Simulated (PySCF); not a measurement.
Run report: C2H6BClO2, NMR shielding calculation

System: C2H6BClO2, SMILES COB(Cl)OC.
Method: GIAO PBE0/pcSseg-1 NMR shielding, non-relativistic, gas phase (PySCF 2.14.0).

The geometry comes from this level: GFN2-xTB, MD frame at 6600 fs, 220 K. Figures and captions count atoms from 1; the log counts them from 0 in places.

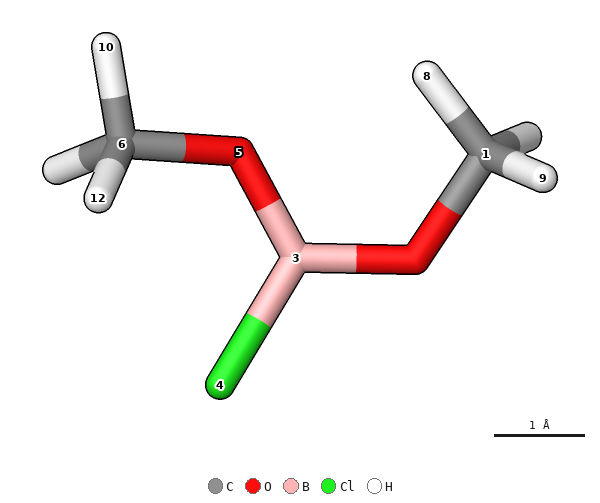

The structure as given in the input (stick view, seen on its broad side; atoms are numbered from 1 in the order of the input). Bond lengths as drawn: B–Cl 1.68 Å, B–O 1.33 to 1.35 Å, C–H 1.05 to 1.14 Å and C–O 1.40 to 1.45 Å.

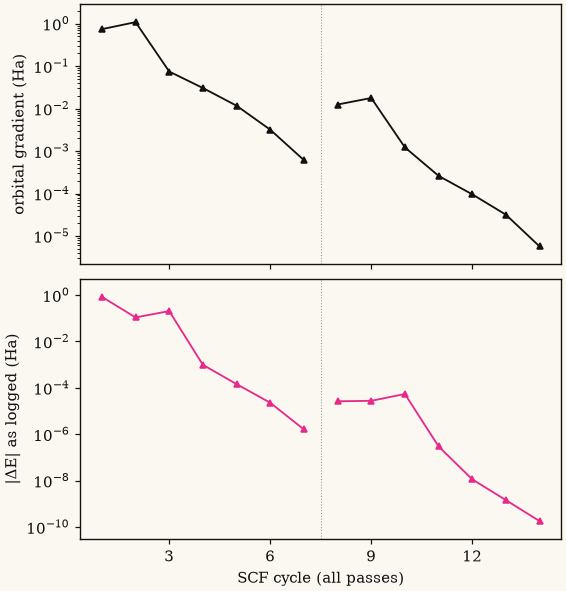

Convergence of the self-consistent field: orbital gradient and size of the energy change against the SCF cycle. The dotted line marks the change from a coarse to the final integration grid. The first 7 cycles use a coarse grid, the final grid takes over at cycle 8, and the field converges after 14 cycles in all.

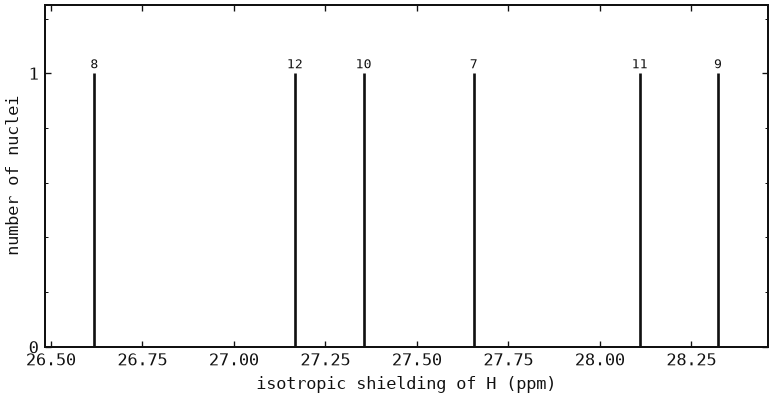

Isotropic shieldings of the hydrogen nuclei in this fixed geometry, labelled by atom number; shielding grows to the right, so chemical shift grows to the left. The least shielded is H8 (26.6 ppm), the most shielded H9 (28.3 ppm).

These pictures come from the run below.

Input:
```
{"job": {"kind": "nmr", "xc": "PBE0", "basis": "pcSseg-1", "pop": false}, "charge": 0, "multiplicity": 1}
C     -0.250416     1.609544    -0.704951
O      0.245808     0.926575    -1.888404
B      0.856089    -0.254679    -1.801385
Cl     1.821189    -0.795108    -3.059257
O      0.814483    -0.942628    -0.639207
C      1.730796    -1.964518    -0.365298
H     -1.326333     1.630736    -0.857514
H     -0.106420     0.976282     0.191446
H      0.252680     2.531444    -0.719777
H      1.619488    -2.184246     0.721441
H      1.479166    -2.890450    -0.871406
H      2.819853    -1.779557    -0.631979
```

The first line tells a small driver script what to run in PySCF; the rest is the geometry in Å.

Command:
```bash
OMP_NUM_THREADS=1 python <driver script> task.json out
```

Log:
```
coarse grid: 10776 points
cycle   1  E = -714.7939121186  dE =  8.417e-01  |g| = 7.401e-01  |ddm| = 2.885e+00
cycle   2  E = -714.6854394777  dE =  1.085e-01  |g| = 1.083e+00  |ddm| = 1.109e+00
cycle   3  E = -714.8902731706  dE = -2.048e-01  |g| = 7.446e-02  |ddm| = 6.923e-01
cycle   4  E = -714.8912555470  dE = -9.824e-04  |g| = 3.053e-02  |ddm| = 7.715e-02
cycle   5  E = -714.8914009170  dE = -1.454e-04  |g| = 1.168e-02  |ddm| = 2.519e-02
cycle   6  E = -714.8914236566  dE = -2.274e-05  |g| = 3.187e-03  |ddm| = 8.600e-03
cycle   7  E = -714.8914252728  dE = -1.616e-06  |g| = 6.126e-04  |ddm| = 2.159e-03
final grid: 100024 points
cycle   8  E = -714.9444288957  dE = -2.634e-05  |g| = 1.245e-02  |ddm| = 1.982e-02
cycle   9  E = -714.9444012975  dE =  2.760e-05  |g| = 1.775e-02  |ddm| = 1.476e-02
cycle  10  E = -714.9444556479  dE = -5.435e-05  |g| = 1.220e-03  |ddm| = 9.218e-03
cycle  11  E = -714.9444559475  dE = -2.996e-07  |g| = 2.608e-04  |ddm| = 9.910e-04
cycle  12  E = -714.9444559588  dE = -1.136e-08  |g| = 9.584e-05  |ddm| = 1.945e-04
cycle  13  E = -714.9444559603  dE = -1.443e-09  |g| = 3.176e-05  |ddm| = 7.142e-05
cycle  14  E = -714.9444559605  dE = -1.792e-10  |g| = 5.685e-06  |ddm| = 2.304e-05
converged SCF energy = -714.9444559605

GIAO shielding tensors (ppm)
atom      isotropic    diamagn.    paramagn.     s11        s22        s33       span
  0 C      128.162     248.902    -120.739     96.506    103.049    184.932     88.426
  1 O      228.088     391.194    -163.106    101.553    266.005    316.706    215.152
  2 B       76.442     197.495    -121.053     69.128     78.300     81.896     12.768
  3 Cl     900.653    1148.361    -247.709    757.691    965.570    978.697    221.006
  4 O      234.886     398.171    -163.285     84.724    292.967    326.967    242.243
  5 C      129.870     238.765    -108.895    102.889    108.420    178.301     75.412
  6 H       27.655      30.013      -2.358     23.365     25.756     33.846     10.481
  7 H       26.619      31.570      -4.951     22.002     27.054     30.800      8.798
  8 H       28.323      30.315      -1.992     23.806     26.075     35.087     11.280
  9 H       27.354      27.609      -0.255     22.813     25.553     33.698     10.886
 10 H       28.109      27.461       0.648     24.709     25.343     34.274      9.564
 11 H       27.167      26.421       0.746     23.220     25.493     32.787      9.567
```

Key numbers:

```tsv
quantity	value
outcome	converged
total energy	−714.944456 hartree
HOMO	−8.43 eV
LUMO	1.23 eV
dipole moment	2.24 D
isotropic shielding, C	128.2 to 129.9 ppm
isotropic shielding, O	228.1 to 234.9 ppm
isotropic shielding, B	76.4 ppm
isotropic shielding, Cl	900.7 ppm
isotropic shielding, H	26.6 to 28.3 ppm
hardware	1 CPU thread, shared host
wall time	19 s
peak memory	0.71 GiB
```

Hardware used: one thread of Arm Neoverse N1. The machine was shared with other jobs.
